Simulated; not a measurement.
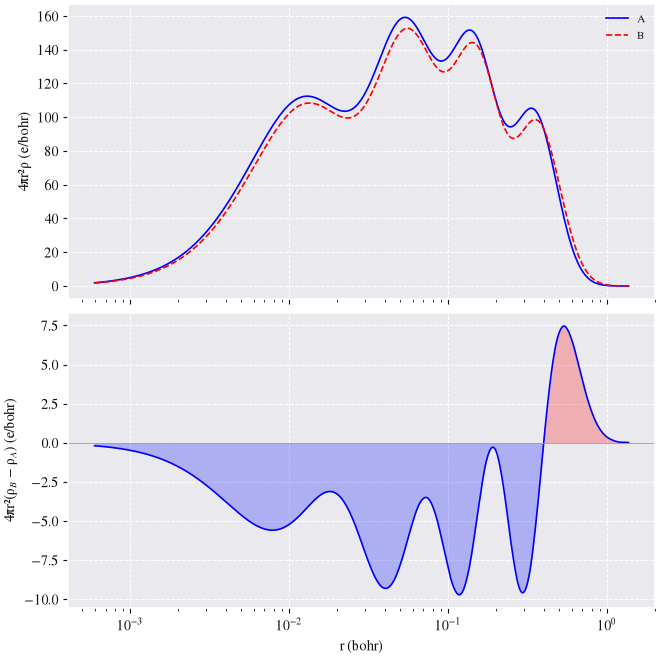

Two nuclei with the same 60 electrons, [Kr] 4d10 4f14, were computed: Fr²⁷⁺; Po²⁴⁺. Method: non-relativistic Kohn-Sham, PBE, spin-polarised, spherical densities, point nucleus; computed with the in-house radial solver.

The plot shows both radial densities and the radial density of run B less that of run A; on the logarithmic r axis, areas aren't charges.

Q: Assign A and B and describe the change of the density.

Answer: A is Fr²⁷⁺; B is Po²⁴⁺. B holds 2.2 electrons more than A where the difference is positive (most at r = 0.54 bohr) and 2.2 electrons fewer where it is negative (most at r = 0.12 bohr), with no net change. The larger nuclear charge draws every shell in.

Timing: two timed runs behind this needed 0.2 s of wall time each, on one thread (processor not recorded).
